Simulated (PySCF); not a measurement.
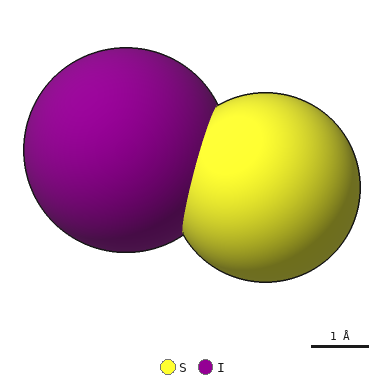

A diatomic species, drawn at its SCS-MP2/3-21G (ROHF) bond length. Charge 0, doublet. Singly occupied orbitals: π↑. Program: PySCF 2.14.0; non-relativistic.

Give the equilibrium distance, the harmonic wavenumber and the dissociation energy to ground-configuration atoms with CCSD(T)/3-21G (ROHF); MP2/3-21G (ROHF); SCS-MP2/3-21G (ROHF).

The species is SI.

```json
{"level": "CCSD(T)/3-21G (ROHF)", "r_e (Å)": "2.601", "ω_e (cm⁻¹)": "287", "D_e (eV)": "1.09"}
{"level": "MP2/3-21G (ROHF)", "r_e (Å)": "2.570", "ω_e (cm⁻¹)": "312", "D_e (eV)": "0.85"}
{"level": "SCS-MP2/3-21G (ROHF)", "r_e (Å)": "2.580", "ω_e (cm⁻¹)": "307", "D_e (eV)": "0.87"}
```
